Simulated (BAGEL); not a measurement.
**HF/3-21G (density fitting with qzvpp-jkfit) run of SiH2F− (SMILES F[SiH2-])**

What is the vertical ionisation energy of SiH2F− at HF/3-21G (density fitting with qzvpp-jkfit)? 

Program for the calculation: BAGEL 1.2.2.

6 further runs of the same task are left out: 6 set aside as unsound or not needed.

**1. The molecule**

The species is SiH2F− (4 atoms), meant as a singlet with charge -1. As SMILES, `F[SiH2-]`. Geometry: relaxed at GFN2-xTB.

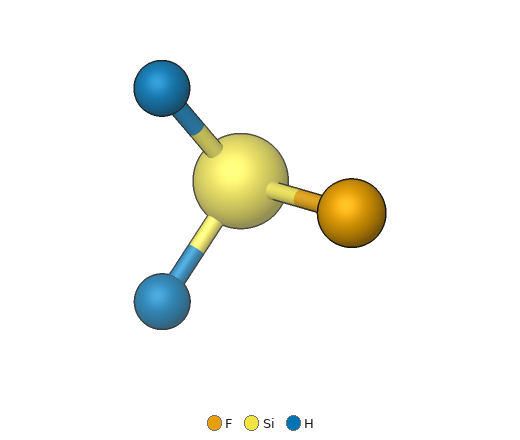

The structure, seen from a chosen angle (fluorine amber, silicon yellow, hydrogen blue).

**2. The energy at HF/3-21G (density fitting with qzvpp-jkfit)**

File input.json:

```json
{ "bagel": [

{
  "title": "molecule",
  "basis": "3-21g",
  "df_basis": "qzvpp-jkfit",
  "angstrom": true,
  "geometry": [
    { "atom": "F", "xyz": [       1.224230,       0.690850,      -0.383870 ] },
    { "atom": "Si", "xyz": [      -0.114010,      -0.391590,      -0.440070 ] },
    { "atom": "H", "xyz": [      -1.185360,       0.658330,      -0.143280 ] },
    { "atom": "H", "xyz": [       0.075140,      -0.957590,       0.967210 ] }
  ]
},

{ "title": "hf", "charge": -1 },

{ "title": "print", "file": "orbitals.molden", "orbitals": true }

]}
```

Run with:

```bash
$ BAGEL_NUM_THREADS=1 BAGEL input.json > input.out
```

What it wrote:

```text
* using 1 threads per process

  ===============================================================
  ===============================================================

  *** Geometry ***

  { "atom" : "F", "xyz" : [      2.313459,      1.305517,     -0.725409 ] },
  { "atom" : "Si", "xyz" : [     -0.215448,     -0.739998,     -0.831612 ] },
  { "atom" : "H", "xyz" : [     -2.240006,      1.244063,     -0.270760 ] },
  { "atom" : "H", "xyz" : [      0.141994,     -1.809583,      1.827762 ] },

  Number of auxiliary basis functions:      241

  Since a DF basis is specified, we compute 2- and 3-index integrals:
    o Being stored without compression. Storage requirement is 0.001 GB

  Number of basis functions:       26
  Number of electrons      :       25

    * METHOD: MOLECULE                             0.03

  *** RHF ***

  === Nuclear Repulsion ===
    52.5694506302

      * DIIS with orbital gradients will be used.

  === RHF iteration (3-21g) ===
      0       -387.37411302          0.03871251           0.00
      1       -387.44234575          0.02193222           0.00
      2       -387.46601914          0.00153483           0.00
      3       -387.46665713          0.00041234           0.00
      4       -387.46671107          0.00010563           0.00
      5       -387.46671366          0.00002116           0.00
      6       -387.46671378          0.00000681           0.00
      7       -387.46671379          0.00000108           0.00
      8       -387.46671379          0.00000026           0.00
      9       -387.46671379          0.00000006           0.00
     10       -387.46671379          0.00000001           0.00
     11       -387.46671379          0.00000001           0.00
    * SCF iteration converged.

    * Permanent dipole moment:
           (   -0.232986,    -0.256089,    -0.109453) a.u.

    * METHOD: HF                                   0.06

    * METHOD: PRINT                                0.00

  ===============================================================
```

Wall time 0.22 s (1 thread of Arm Neoverse V2, shared host).

**3. Doublet neutral SiH2F at the same level**

File calc.json:

```json
{ "bagel" : [

{
  "title" : "molecule",
  "basis" : "3-21g",
  "df_basis" : "qzvpp-jkfit",
  "angstrom" : true,
  "geometry" : [
    { "atom" : "F", "xyz" : [       1.224230,       0.690850,      -0.383870 ] },
    { "atom" : "Si", "xyz" : [      -0.114010,      -0.391590,      -0.440070 ] },
    { "atom" : "H", "xyz" : [      -1.185360,       0.658330,      -0.143280 ] },
    { "atom" : "H", "xyz" : [       0.075140,      -0.957590,       0.967210 ] }
  ]
},

{
  "title" : "uhf",
  "nopen" : 1
},

{
  "title" : "print",
  "file" : "orbitals.molden",
  "orbitals" : true
}

]}
```

Run with:

```bash
$ BAGEL_NUM_THREADS=1 BAGEL calc.json > calc.out
```

What it wrote:

```text
* using 1 threads per process

  ===============================================================
  ===============================================================

  *** Geometry ***

  { "atom" : "F", "xyz" : [      2.313459,      1.305517,     -0.725409 ] },
  { "atom" : "Si", "xyz" : [     -0.215448,     -0.739998,     -0.831612 ] },
  { "atom" : "H", "xyz" : [     -2.240006,      1.244063,     -0.270760 ] },
  { "atom" : "H", "xyz" : [      0.141994,     -1.809583,      1.827762 ] },

  Number of auxiliary basis functions:      241

  Since a DF basis is specified, we compute 2- and 3-index integrals:
    o Being stored without compression. Storage requirement is 0.001 GB

  Number of basis functions:       26
  Number of electrons      :       25

    * METHOD: MOLECULE                             0.03

  *** Open-shell HF ***

  === Nuclear Repulsion ===
    52.5694506302

      * DIIS with orbital gradients will be used.

  === UHF iteration (3-21g) ===
      0       -387.32964449          0.07907207           0.00
      1       -387.40220643          0.05096870           0.00
      2       -387.42439544          0.03068744           0.00
      3       -387.43573410          0.00179525           0.00
      4       -387.43598644          0.00055116           0.00
      5       -387.43602364          0.00015281           0.01
      6       -387.43603145          0.00004069           0.00
      7       -387.43603313          0.00002560           0.00
      8       -387.43603403          0.00001145           0.00
      9       -387.43603413          0.00000197           0.00
     10       -387.43603414          0.00000072           0.00
     11       -387.43603414          0.00000028           0.00
     12       -387.43603414          0.00000011           0.00
     13       -387.43603414          0.00000005           0.00
     14       -387.43603414          0.00000002           0.00
     15       -387.43603414          0.00000001           0.00
    * SCF iteration converged.

    * S^2 (UHF) is 0.7521

    * Permanent dipole moment:
           (    0.751223,     0.910603,     0.471559) a.u.

    * METHOD: UHF                                  0.10

    * METHOD: PRINT                                0.00

  ===============================================================
```

It took 0.26 s on 1 thread of Arm Neoverse V2, shared host.

**4. Summary of results**

At HF/3-21G (density fitting with qzvpp-jkfit):

| quantity | value |
| --- | --- |
| singlet SiH2F−: total energy | -387.46671 Eh |
| singlet SiH2F−: HOMO energy | -1.44 eV |
| singlet SiH2F−: LUMO energy | 10.11 eV |
| singlet SiH2F−: HOMO–LUMO gap (to an unbound level, set by the basis) | 11.55 eV |
| doublet neutral SiH2F: total energy | -387.43603 Eh |
| doublet neutral SiH2F: dipole moment | 3.23 D |
| doublet neutral SiH2F: ⟨S²⟩ | 0.752 |
| vertical detachment energy (to the doublet neutral) | 0.835 eV |

What this shows: The vertical ionisation energy comes to 0.83 eV (80.5 kJ/mol). −ε(HOMO) before ionisation, 1.44 eV, is 0.61 eV above this ionisation energy.
